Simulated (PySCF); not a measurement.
AlCl2(OMe) (CH3AlCl2O).

Level of theory: PBE/cc-pVDZ (PySCF), at a geometry from GFN2-xTB. No frequency check shows the geometry to be a minimum. GFN2-xTB bond lengths at metals and heavier atoms can be off by up to 0.1 Å and shapes distorted, which carries into these values. Without diffuse functions Rydberg states are missing, so the states' numbers hold for this basis only.

The calculation's input:

```python
import numpy as np
from pyscf import gto, scf, dft, tdscf
from pyscf.scf import atom_ks, atom_hf
from scipy.linalg import block_diag

def solve(mol, dm0=None, hcore=None):
    mf = (dft.UKS if mol.spin else dft.RKS)(mol, xc='pbe')
    mf.grids.level = 3
    mf = mf.density_fit(auxbasis='def2-universal-jkfit')
    mf.conv_tol, mf.max_cycle = 1e-8, 80
    if hcore is not None:
        mf.get_hcore = lambda *args: hcore
    mf.kernel(dm0)
    if not mf.converged:
        mf = mf.newton().run(mf.mo_coeff, mf.mo_occ, max_cycle=30)
    assert mf.converged, 'SCF not converged'
    return mf

mol = gto.M(atom='''
Al    -0.13692     0.00124    -0.00006
Cl    -1.06287    -1.80385     0.00051
Cl    -1.14681     1.75892     0.00061
O      1.50803     0.04675    -0.00656
C      2.90806     0.04187     0.00330
H      3.27794     0.88900     0.58418
H      3.28063     0.11925    -1.01963
H      3.27342    -0.88576     0.44988
''', basis='cc-pvdz', charge=0, spin=0, verbose=4)
mf = solve(mol)
td = mf.TDA()
td.nstates, td.singlet, td.conv_tol = 4, True, 1e-5
td.kernel()
td.analyze()
x, y = np.array([p[0] for p in td.xy]), np.array([p[1] + 0 * p[0] for p in td.xy])
f, mu = td.oscillator_strength(), td.transition_dipole()
nto = [td.get_nto(state=i + 1, verbose=4) for i in range(len(td.e))]
# spherically averaged free atoms, for the promolecule
atm = atom_ks.get_atm_nrks(mol, xc='pbe')
pro = block_diag(*[(atm[a[0]][2] * atm[a[0]][3]) @ atm[a[0]][2].T for a in mol._atom])
np.savez('result.npz', e=td.e, f=f, ok=td.converged, w=[n[0] for n in nto], nto=[n[1] for n in nto], x=x, y=y, c=mf.mo_coeff, occ=mf.mo_occ, eps=mf.mo_energy, pro=pro, mu=mu)
```

Launched as:

```sh
OMP_NUM_THREADS=1 python input.py
```

The run took 69 s on 1 thread of Arm Neoverse V1 (shared host), peak memory 0.52 GiB.

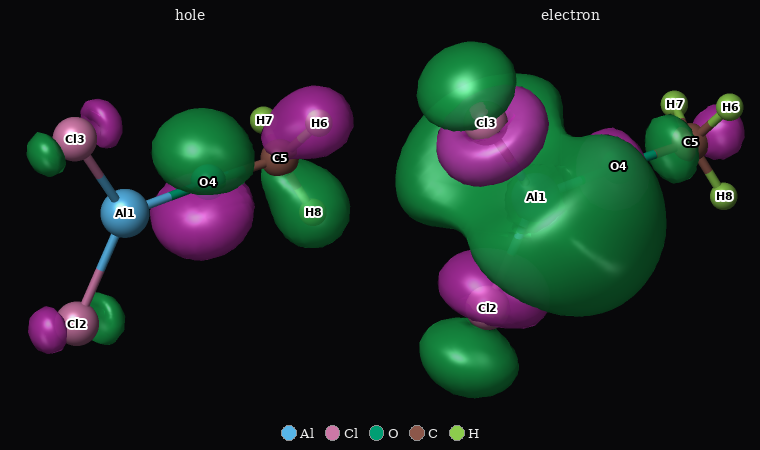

Leading natural transition orbital pair of S₁ (TDA singlet states); the surfaces enclose about 78 % of each orbital's density.

**Characterise the state.**

5.39 eV (230 nm), f = 0.009, charge transfer, whose energy this functional puts too low; the leading pair carries 100 %; hole on O4 (56 %), C5 (12 %) and H8 (7 %), electron on Al1 (54 %), Cl2 and Cl3 (18 % each) and O4 (7 %); their centroids lie 1.8 Å apart. In canonical orbitals it is mainly HOMO → LUMO (99 %). The HOMO–LUMO gap is 5.26 eV.
